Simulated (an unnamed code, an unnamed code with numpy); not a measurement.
# Ba2TeSe (invented, alpha-NaFeO2 type): doping and the phonons, part 2 of 2

Aim: how do added electrons or holes change the phonons of Ba2TeSe (invented, alpha-NaFeO2 type)? The cell was relaxed beforehand at this level; its volume lies 6.3 % under that of the starting entry.

unnamed code; DFT PBEsol, scalar-relativistic, plane waves, PAW.

So far. Step 2 (Tight relaxation): Little changed from the start: no atom moved by 0.005 Å and no cell edge by 0.1 %. The relaxed cell has a = 4.761, c = 23.423 Å (conventional setting).

**6. Phonons, charge -0.16 e/cell**

Input file input.yaml:

```yaml
crystal:
  lattice:
    - [2.380487757, 1.3743750837, 7.8076959393]
    - [-2.380487757, 1.3743750837, 7.8076959393]
    - [0.0, -2.7487506582, 7.8076958529]
  atoms:
    - { symbol: Se, position: [1.0, 0.0, 0.0] }
    - { symbol: Te, position: [0.5, 0.5, 0.5] }
    - { symbol: Ba, position: [0.2549509697, 0.2549509697, 0.2549509697] }
    - { symbol: Ba, position: [0.7450490303, 0.7450490303, 0.7450490303] }
total_charge: -0.16
kpoints:
  mp_grid: { grid: [9, 9, 9] }
hamiltonian:
  xc: pbesol
scf:
  occupations: { method: fermi_dirac, width: 0.05 }
  n_extra_bands: 10
output:
  eigenvalues: true
phonons:
  method: dfpt
```

Command:

```sh
dft run input.yaml --threads 4 --pin off --max-ram 8192MiB --backend cpu --events-out ev --progress --plain --runs-dir out
```

Numbers of over 12 decimals in the logs are rounded to 6 here.

The log of the run:

```text
[...]
Crystal: 4 atoms, lattice volume = 153.266 Å³
Basis set: ecut = 420 eV, 2961 PW (Γ), exchange–correlation on 120×120×120 points (8 copies of the dense FFT grid, shifted against one another)
Bands: 37, of which v1, the nominal top of the filled ones, is band 26 counted from 1 (25 counted from 0)
Symmetry: 12 space group operations
k-points: 205 of 729 (irreducible under 2 space group operations, time reversal used)
[...]
k-point 1: bands = [... 22 lower, 5.3722, 6.1672, 6.4159, 6.5513, 9.6155, 9.7212, 10.0042, 10.0572, ... 7 higher]
  k-point 2: bands = [... 22 lower, 5.4321, 5.7182, 6.1446, 6.3537, 9.3639, 10.1600, 10.4941, 10.6293, ... 7 higher]
  k-point 204: bands = [... 22 lower, 5.5086, 5.8148, 6.2075, 6.2726, 9.4452, 9.8948, 10.3700, 10.5884, ... 7 higher]
[...]
ASR residual: 9.518e-5 → 0.000e0 eV/Å²; symmetrization residual: 3.261e-5 eV/Å²
  ASR residual per site (eV/Å²): 1.22e-5 9.52e-5 2.92e-5 2.92e-5
[...]
[key lines of the parts left out:]
SCF converged after 13 iterations
Free energy (F): -24057.284116 eV
Fermi energy:    8.507841 eV
```

Elapsed: 4.3 min, on 4 threads of Arm Neoverse V2, shared host; peak memory 4 GiB; 16 min of CPU time.

**7. Ground state, charge -0.04 e/cell**

input.yaml: that of step 6 with these lines changed.

```diff
@@ -10,3 +10,3 @@
     - { symbol: Ba, position: [0.7450490303, 0.7450490303, 0.7450490303] }
-total_charge: -0.16
+total_charge: -0.04
 kpoints:
@@ -19,4 +19,5 @@
 output:
+  forces: true
+  stress: true
   eigenvalues: true
-phonons:
-  method: dfpt
+  populations: true
```

The log of the run:

```text
[...]
Crystal: 4 atoms, lattice volume = 153.266 Å³
Basis set: ecut = 420 eV, 2961 PW (Γ), FFT grids on a1−a3, a2−a3, a3, exchange–correlation on 64×64×120 points (8 copies of the dense FFT grid, shifted against one another)
Bands: 37, of which v1, the nominal top of the filled ones, is band 26 counted from 1 (25 counted from 0)
Symmetry: 12 space group operations
[...]
k-point 2: bands = [... 22 lower, 5.4548, 5.7501, 6.1722, 6.3843, 9.3937, 10.1931, 10.5233, 10.6525, ... 7 higher]
  k-point 84: bands = [... 22 lower, 5.5303, 5.8403, 6.2390, 6.3039, 9.4760, 9.9264, 10.3933, 10.6168, ... 7 higher]
--- Löwdin populations: 4 sites ---
  site symbol       q [e]
     0     Se     17.2960
     1     Te     17.2456
     2     Ba      8.4339
     3     Ba      8.4339
  spilling = 0.012117 (of n_electrons = 52.040000)
[key lines of the parts left out:]
SCF converged after 9 iterations
Free energy (F): -24058.296574 eV
Fermi energy:    8.322245 eV
P = ⅓ Tr σ = -0.2357 GPa (-2.357 kbar)
```

Elapsed: 8.2 s, on 4 threads; peak memory 0.72 GiB.

**8. Phonons, charge -0.04 e/cell**

input.yaml: that of step 7 with these lines changed.

```diff
@@ -19,5 +19,4 @@
 output:
-  forces: true
-  stress: true
   eigenvalues: true
-  populations: true
+phonons:
+  method: dfpt
```

The log of the run:

```text
[...]
Crystal: 4 atoms, lattice volume = 153.266 Å³
Basis set: ecut = 420 eV, 2961 PW (Γ), exchange–correlation on 120×120×120 points (8 copies of the dense FFT grid, shifted against one another)
Bands: 37, of which v1, the nominal top of the filled ones, is band 26 counted from 1 (25 counted from 0)
Symmetry: 12 space group operations
k-points: 205 of 729 (irreducible under 2 space group operations, time reversal used)
[...]
k-point 1: bands = [... 22 lower, 5.3953, 6.1979, 6.4441, 6.5816, 9.6428, 9.7575, 10.0291, 10.0849, ... 7 higher]
  k-point 2: bands = [... 22 lower, 5.4549, 5.7501, 6.1723, 6.3843, 9.3937, 10.1931, 10.5234, 10.6525, ... 7 higher]
  k-point 204: bands = [... 22 lower, 5.5304, 5.8403, 6.2390, 6.3039, 9.4760, 9.9264, 10.3933, 10.6169, ... 7 higher]
[...]
ASR residual: 2.923e-5 → 0.000e0 eV/Å²; symmetrization residual: 2.275e-5 eV/Å²
  ASR residual per site (eV/Å²): 7.39e-6 2.92e-5 2.66e-5 2.66e-5
[...]
[key lines of the parts left out:]
SCF converged after 12 iterations
Free energy (F): -24058.296574 eV
Fermi energy:    8.322266 eV
```

Wall time 4.2 min (4 threads); peak memory 4 GiB; 16 min of CPU time.

**9. Ground state, charge 0 e/cell**

input.yaml: that of step 8 with these lines changed.

```diff
@@ -10,3 +10,2 @@
     - { symbol: Ba, position: [0.7450490303, 0.7450490303, 0.7450490303] }
-total_charge: -0.04
 kpoints:
@@ -19,4 +18,5 @@
 output:
+  forces: true
+  stress: true
   eigenvalues: true
-phonons:
-  method: dfpt
+  populations: true
```

The log of the run:

```text
[...]
Crystal: 4 atoms, lattice volume = 153.266 Å³
Basis set: ecut = 420 eV, 2961 PW (Γ), FFT grids on a1−a3, a2−a3, a3, exchange–correlation on 64×64×120 points (8 copies of the dense FFT grid, shifted against one another)
Bands: 36, of which v1, the nominal top of the filled ones, is band 26 counted from 1 (25 counted from 0)
Symmetry: 12 space group operations
[...]
k-point 2: bands = [... 22 lower, 5.4630, 5.7611, 6.1821, 6.3949, 9.4041, 10.2048, 10.5335, 10.6606, ... 6 higher]
  k-point 84: bands = [... 22 lower, 5.5383, 5.8495, 6.2499, 6.3147, 9.4867, 9.9375, 10.4013, 10.6268, ... 6 higher]
--- Löwdin populations: 4 sites ---
  site symbol       q [e]
     0     Se     17.2960
     1     Te     17.2452
     2     Ba      8.4337
     3     Ba      8.4337
  spilling = 0.011371 (of n_electrons = 52.000000)
[key lines of the parts left out:]
SCF converged after 7 iterations
Free energy (F): -24058.625993 eV
Fermi energy:    7.453105 eV
P = ⅓ Tr σ = -0.0018 GPa (-0.018 kbar)
```

Wall time 6.8 s (4 threads); peak memory 0.71 GiB.

At this level the gap is 1.55 eV on the k-mesh of the self-consistent run, which can miss the band edges.

**10. Phonons, charge 0 e/cell**

input.yaml: that of step 9 with these lines changed.

```diff
@@ -18,5 +18,4 @@
 output:
-  forces: true
-  stress: true
   eigenvalues: true
-  populations: true
+phonons:
+  method: dfpt
```

The log of the run:

```text
[...]
Crystal: 4 atoms, lattice volume = 153.266 Å³
Basis set: ecut = 420 eV, 2961 PW (Γ), exchange–correlation on 120×120×120 points (8 copies of the dense FFT grid, shifted against one another)
Bands: 36, of which v1, the nominal top of the filled ones, is band 26 counted from 1 (25 counted from 0)
Symmetry: 12 space group operations
k-points: 205 of 729 (irreducible under 2 space group operations, time reversal used)
[...]
k-point 1: bands = [... 22 lower, 5.4037, 6.2086, 6.4540, 6.5921, 9.6523, 9.7704, 10.0377, 10.0946, ... 6 higher]
  k-point 2: bands = [... 22 lower, 5.4630, 5.7611, 6.1821, 6.3949, 9.4041, 10.2048, 10.5335, 10.6606, ... 6 higher]
  k-point 204: bands = [... 22 lower, 5.5383, 5.8495, 6.2499, 6.3147, 9.4867, 9.9375, 10.4013, 10.6268, ... 6 higher]
[...]
ASR residual: 5.182e-5 → 0.000e0 eV/Å²; symmetrization residual: 3.672e-5 eV/Å²
  ASR residual per site (eV/Å²): 4.97e-6 5.18e-5 9.77e-6 9.77e-6
[...]
[key lines of the parts left out:]
SCF converged after 9 iterations
Free energy (F): -24058.625993 eV
Fermi energy:    7.453107 eV
```

Run time: 4 min. Hardware: 4 threads; peak memory 4 GiB; 15 min of CPU time.

**11. Ground state, charge 0.04 e/cell**

input.yaml: that of step 10 with these lines changed.

```diff
@@ -10,2 +10,3 @@
     - { symbol: Ba, position: [0.7450490303, 0.7450490303, 0.7450490303] }
+total_charge: 0.04
 kpoints:
@@ -18,4 +19,5 @@
 output:
+  forces: true
+  stress: true
   eigenvalues: true
-phonons:
-  method: dfpt
+  populations: true
```

The log of the run:

```text
[...]
Crystal: 4 atoms, lattice volume = 153.266 Å³
Basis set: ecut = 420 eV, 2961 PW (Γ), FFT grids on a1−a3, a2−a3, a3, exchange–correlation on 64×64×120 points (8 copies of the dense FFT grid, shifted against one another)
Bands: 36, of which v1, the nominal top of the filled ones, is band 26 counted from 1 (25 counted from 0)
Symmetry: 12 space group operations
[...]
k-point 2: bands = [... 22 lower, 5.4704, 5.7464, 6.1780, 6.3779, 9.4142, 10.2176, 10.5427, 10.6706, ... 6 higher]
  k-point 84: bands = [... 22 lower, 5.5488, 5.8518, 6.2324, 6.2949, 9.4959, 9.9481, 10.4135, 10.6358, ... 6 higher]
--- Löwdin populations: 4 sites ---
  site symbol       q [e]
     0     Se     17.2878
     1     Te     17.2234
     2     Ba      8.4321
     3     Ba      8.4321
  spilling = 0.011252 (of n_electrons = 51.960000)
[key lines of the parts left out:]
SCF converged after 8 iterations
Free energy (F): -24058.893006 eV
Fermi energy:    6.602661 eV
P = ⅓ Tr σ = 0.1620 GPa (1.620 kbar)
```

Wall time 7.8 s (4 threads); peak memory 0.71 GiB.

**12. Phonons, charge 0.04 e/cell**

input.yaml: that of step 11 with these lines changed.

```diff
@@ -19,5 +19,4 @@
 output:
-  forces: true
-  stress: true
   eigenvalues: true
-  populations: true
+phonons:
+  method: dfpt
```

The log of the run:

```text
[...]
Crystal: 4 atoms, lattice volume = 153.266 Å³
Basis set: ecut = 420 eV, 2961 PW (Γ), exchange–correlation on 120×120×120 points (8 copies of the dense FFT grid, shifted against one another)
Bands: 36, of which v1, the nominal top of the filled ones, is band 26 counted from 1 (25 counted from 0)
Symmetry: 12 space group operations
k-points: 205 of 729 (irreducible under 2 space group operations, time reversal used)
[...]
k-point 1: bands = [... 22 lower, 5.4118, 6.1950, 6.4475, 6.5759, 9.6619, 9.7820, 10.0476, 10.1034, ... 6 higher]
  k-point 2: bands = [... 22 lower, 5.4704, 5.7464, 6.1780, 6.3779, 9.4142, 10.2176, 10.5428, 10.6707, ... 6 higher]
  k-point 204: bands = [... 22 lower, 5.5487, 5.8518, 6.2325, 6.2950, 9.4960, 9.9482, 10.4136, 10.6358, ... 6 higher]
[...]
ASR residual: 9.653e-5 → 0.000e0 eV/Å²; symmetrization residual: 3.081e-5 eV/Å²
  ASR residual per site (eV/Å²): 1.21e-5 9.65e-5 1.56e-5 1.56e-5
[...]
[key lines of the parts left out:]
SCF converged after 12 iterations
Free energy (F): -24058.893006 eV
Fermi energy:    6.602701 eV
```

The job ended after 4.2 min (4 threads; peak memory 4 GiB; 16 min of CPU time).

**13. Self-consistent run, charge 0.16 e/cell**

input.yaml: that of step 12 with these lines changed.

```diff
@@ -10,3 +10,3 @@
     - { symbol: Ba, position: [0.7450490303, 0.7450490303, 0.7450490303] }
-total_charge: 0.04
+total_charge: 0.16
 kpoints:
@@ -19,4 +19,5 @@
 output:
+  forces: true
+  stress: true
   eigenvalues: true
-phonons:
-  method: dfpt
+  populations: true
```

The log of the run:

```text
[...]
Crystal: 4 atoms, lattice volume = 153.266 Å³
Basis set: ecut = 420 eV, 2961 PW (Γ), FFT grids on a1−a3, a2−a3, a3, exchange–correlation on 64×64×120 points (8 copies of the dense FFT grid, shifted against one another)
Bands: 36, of which v1, the nominal top of the filled ones, is band 26 counted from 1 (25 counted from 0)
Symmetry: 12 space group operations
[...]
k-point 2: bands = [... 22 lower, 5.4848, 5.7130, 6.1646, 6.3376, 9.4440, 10.2525, 10.5693, 10.6990, ... 6 higher]
  k-point 84: bands = [... 22 lower, 5.5710, 5.8558, 6.1905, 6.2476, 9.5235, 9.9787, 10.4479, 10.6627, ... 6 higher]
--- Löwdin populations: 4 sites ---
  site symbol       q [e]
     0     Se     17.2594
     1     Te     17.1617
     2     Ba      8.4269
     3     Ba      8.4269
  spilling = 0.010903 (of n_electrons = 51.840000)
[key lines of the parts left out:]
SCF converged after 7 iterations
Free energy (F): -24059.674497 eV
Fermi energy:    6.446125 eV
P = ⅓ Tr σ = 0.6575 GPa (6.575 kbar)
```

Wall time 7.4 s (4 threads); peak memory 0.71 GiB.

The largest force, 0.11 eV/Å, shows that the atoms would still move at this level, mesh and basis.

**14. Phonons, charge 0.16 e/cell**

input.yaml: that of step 13 with these lines changed.

```diff
@@ -19,5 +19,4 @@
 output:
-  forces: true
-  stress: true
   eigenvalues: true
-  populations: true
+phonons:
+  method: dfpt
```

The log of the run:

```text
[...]
Crystal: 4 atoms, lattice volume = 153.266 Å³
Basis set: ecut = 420 eV, 2961 PW (Γ), exchange–correlation on 120×120×120 points (8 copies of the dense FFT grid, shifted against one another)
Bands: 36, of which v1, the nominal top of the filled ones, is band 26 counted from 1 (25 counted from 0)
Symmetry: 12 space group operations
k-points: 205 of 729 (irreducible under 2 space group operations, time reversal used)
[...]
k-point 1: bands = [... 22 lower, 5.4285, 6.1610, 6.4286, 6.5367, 9.6904, 9.8138, 10.0762, 10.1289, ... 6 higher]
  k-point 2: bands = [... 22 lower, 5.4848, 5.7130, 6.1646, 6.3376, 9.4441, 10.2526, 10.5693, 10.6991, ... 6 higher]
  k-point 204: bands = [... 22 lower, 5.5710, 5.8558, 6.1905, 6.2476, 9.5235, 9.9788, 10.4479, 10.6627, ... 6 higher]
[...]
ASR residual: 1.292e-4 → 0.000e0 eV/Å²; symmetrization residual: 5.694e-5 eV/Å²
  ASR residual per site (eV/Å²): 1.56e-5 1.29e-4 3.69e-5 3.69e-5
[...]
[key lines of the parts left out:]
SCF converged after 10 iterations
Free energy (F): -24059.674497 eV
Fermi energy:    6.446112 eV
```

Wall time 4 min (4 threads); peak memory 4 GiB; 15 min of CPU time.

**15. Self-consistent run, charge 0.4 e/cell**

input.yaml: that of step 14 with these lines changed.

```diff
@@ -10,3 +10,3 @@
     - { symbol: Ba, position: [0.7450490303, 0.7450490303, 0.7450490303] }
-total_charge: 0.16
+total_charge: 0.4
 kpoints:
@@ -19,4 +19,5 @@
 output:
+  forces: true
+  stress: true
   eigenvalues: true
-phonons:
-  method: dfpt
+  populations: true
```

The log of the run:

```text
[...]
Crystal: 4 atoms, lattice volume = 153.266 Å³
Basis set: ecut = 420 eV, 2961 PW (Γ), FFT grids on a1−a3, a2−a3, a3, exchange–correlation on 64×64×120 points (8 copies of the dense FFT grid, shifted against one another)
Bands: 36, of which v1, the nominal top of the filled ones, is band 26 counted from 1 (25 counted from 0)
Symmetry: 12 space group operations
[...]
k-point 2: bands = [... 22 lower, 5.4933, 5.6695, 6.1376, 6.2783, 9.5018, 10.3152, 10.6203, 10.7529, ... 6 higher]
  k-point 84: bands = [... 22 lower, 5.5907, 5.8547, 6.1292, 6.1779, 9.5773, 10.0359, 10.5113, 10.7157, ... 6 higher]
--- Löwdin populations: 4 sites ---
  site symbol       q [e]
     0     Se     17.1934
     1     Te     17.0461
     2     Ba      8.4161
     3     Ba      8.4161
  spilling = 0.010236 (of n_electrons = 51.600000)
[key lines of the parts left out:]
SCF converged after 8 iterations
Free energy (F): -24061.201477 eV
Fermi energy:    6.293141 eV
P = ⅓ Tr σ = 1.6462 GPa (16.462 kbar)
```

Elapsed: 7.8 s, on 4 threads; peak memory 0.71 GiB; 30 s of CPU time.

**16. Phonons, charge 0.4 e/cell**

input.yaml: that of step 15 with these lines changed.

```diff
@@ -19,5 +19,4 @@
 output:
-  forces: true
-  stress: true
   eigenvalues: true
-  populations: true
+phonons:
+  method: dfpt
```

The log of the run:

```text
[...]
Crystal: 4 atoms, lattice volume = 153.266 Å³
Basis set: ecut = 420 eV, 2961 PW (Γ), exchange–correlation on 120×120×120 points (8 copies of the dense FFT grid, shifted against one another)
Bands: 36, of which v1, the nominal top of the filled ones, is band 26 counted from 1 (25 counted from 0)
Symmetry: 12 space group operations
k-points: 205 of 729 (irreducible under 2 space group operations, time reversal used)
[...]
k-point 1: bands = [... 22 lower, 5.4408, 6.1091, 6.3928, 6.4768, 9.7460, 9.8721, 10.1313, 10.1774, ... 6 higher]
  k-point 2: bands = [... 22 lower, 5.4933, 5.6695, 6.1375, 6.2783, 9.5018, 10.3152, 10.6203, 10.7529, ... 6 higher]
  k-point 204: bands = [... 22 lower, 5.5907, 5.8547, 6.1291, 6.1778, 9.5773, 10.0359, 10.5113, 10.7157, ... 6 higher]
[...]
ASR residual: 1.357e-4 → 0.000e0 eV/Å²; symmetrization residual: 1.842e-5 eV/Å²
  ASR residual per site (eV/Å²): 2.78e-5 1.36e-4 2.24e-5 2.24e-5
[...]
[key lines of the parts left out:]
SCF converged after 11 iterations
Free energy (F): -24061.201477 eV
Fermi energy:    6.293119 eV
```

Wall time 4.1 min (4 threads); peak memory 4 GiB.

**17. The series**

This step: DFT PBEsol, scalar-relativistic, plane waves, PAW (unnamed code with numpy post-processing).

At the cell of the ground state; adiabatic phonons, no LO-TO term. Series, by row:

| cell charge x on a uniform background (positive: holes) (e/cell) | carriers (cm^-3) | pressure change (GPa) | gap between the band sets (eV) | Fermi level - valence top (eV) | largest force component (eV/Å) | highest Γ mode (cm⁻¹) | lowest optical Γ mode (cm⁻¹) | lowest mode off Γ (cm⁻¹) |
| --- | --- | --- | --- | --- | --- | --- | --- | --- |
| -0.4 | 2.61e21 | -2.192 | 1.536 | 2.13 | 0.0305 | 118 | 74.2 | - |
| -0.16 | 1.04e21 | -0.908 | 1.542 | 1.862 | 0.0089 | 116.5 | 73 | - |
| -0.04 | 2.61e20 | -0.234 | 1.545 | 1.647 | 0.0014 | 119.3 | 72.3 | - |
| 0 | 0 | 0 | 1.546 | - | 1.00e-4 | 120.1 | 72 | - |
| 0.04 | 2.61e20 | 0.164 | 1.573 | -0.0673 | 0.0326 | 117.9 | 72.3 | - |
| 0.16 | 1.04e21 | 0.659 | 1.644 | -0.1842 | 0.1074 | 113.6 | 73.2 | - |
| 0.4 | 2.61e21 | 1.648 | 1.768 | -0.2755 | 0.204 | 111.7 | 74.8 | - |

The frequency by cell charge x on a uniform background (positive: holes):

| cell charge x on a uniform background (positive: holes) (e/cell) | highest Γ mode (cm⁻¹) | lowest optical Γ mode (cm⁻¹) |
| --- | --- | --- |
| -0.400 | 118 | 74.2 |
| -0.160 | 116 | 73 |
| -0.040 | 119 | 72.3 |
| 0.000 | 120 | 72 |
| 0.040 | 118 | 72.3 |
| 0.160 | 114 | 73.2 |
| 0.400 | 112 | 74.8 |

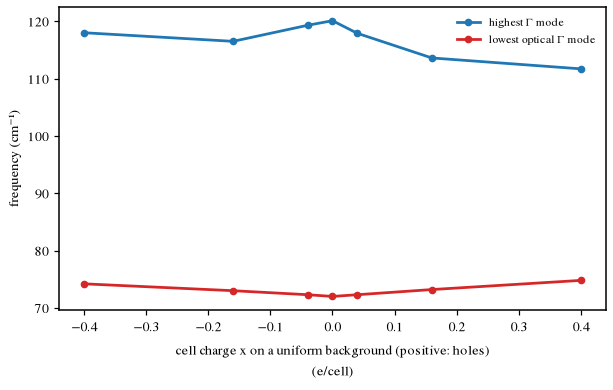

Frequency, plotted against cell charge x on a uniform background (positive: holes).

**18. Results**

```json
{
  "cell charge x on a uniform background (positive: holes) (e/cell), first and last": "-0.4 and 0.4",
  "pressure change (GPa), first and last": "-2.192 and 1.648",
  "gap between the band sets (eV), first and last": "1.536 and 1.768",
  "Fermi level - valence top (eV), first and last": "2.130 and -0.2755",
  "largest force component (eV/Å), first and last": "0.0305 and 0.204",
  "highest Γ mode (cm⁻¹), first and last": "118 and 111.7",
  "lowest optical Γ mode (cm⁻¹), first and last": "74.2 and 74.8"
}
```

In words: With electrons at 2.6e21 cm⁻³ the highest zone-centre frequency falls by 1.7 %. With holes at 2.6e21 cm⁻³ the highest zone-centre frequency falls by 7.0 %. The highest zone-centre frequency goes from 120 to 112 cm⁻¹ at the last point. Frequencies are ranked by size, not followed by pattern, so where modes cross a single mode can soften far more than these figures show. In the members of the series only the zone centre was solved for the phonons. The ions stay at the places of the neutral crystal. The added charge is neutralised by a uniform background, so no dopant atoms are present, and the pressure of such a cell depends on that convention. Spin–orbit coupling is left out, which can shift and split bands of the heavier elements. The structure was built on a prototype and is not known to exist; its stability against other structures was not tested.

[Launcher and loader lines and one remark on files are left out of these logs.]

[Logs are printed without paths, hosts, clocks, repeated set-up lines and the standing remarks that a program may print on its own settings, such as how far it seeks lower states.]

[Hosts, paths, dates, database ids (printed as entryN), source tags and the programs' standing remarks are cut or masked in the printed files.]
